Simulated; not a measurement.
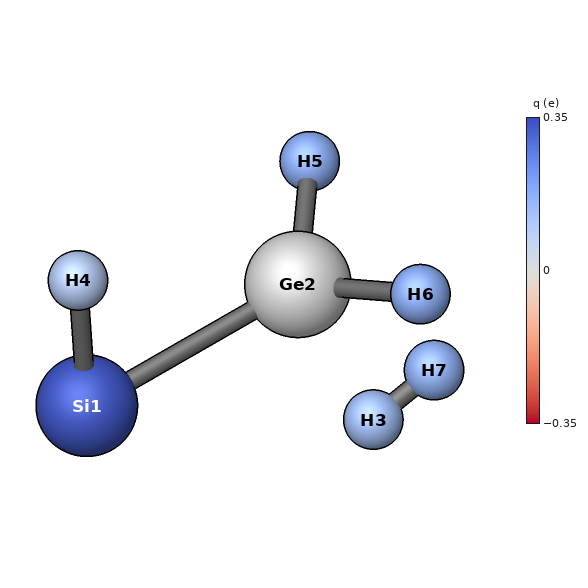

Atoms are coloured by their Mulliken charges. The species has charge +1 and is a spin singlet. The computed structure is the end point of a PBE0-D4/def2-TZVP optimisation. No frequency run is at hand to confirm it as a minimum. Level of theory: RKS PBE0-D4/def2-TZVP.

Q: Which atom carries the highest charge (most positive or least negative)?

A: Si1 (0.32 e).

Q: And the lowest?

A: Ge2 (0.00 e).

Give the Mulliken charges atom by atom.

```tsv
atom	value (e)
Si1	0.32
Ge2	0.00
H3	0.12
H4	0.08
H5	0.16
H6	0.16
H7	0.15
```

Mulliken values depend strongly on the basis set and can even reverse the polarity of a bond.

The PBE0-D4/def2-TZVP run behind this (7 atoms in its input) took 27 s on 2 threads of Arm Neoverse N1. The host was shared, so the time is rough. The program was a development build.
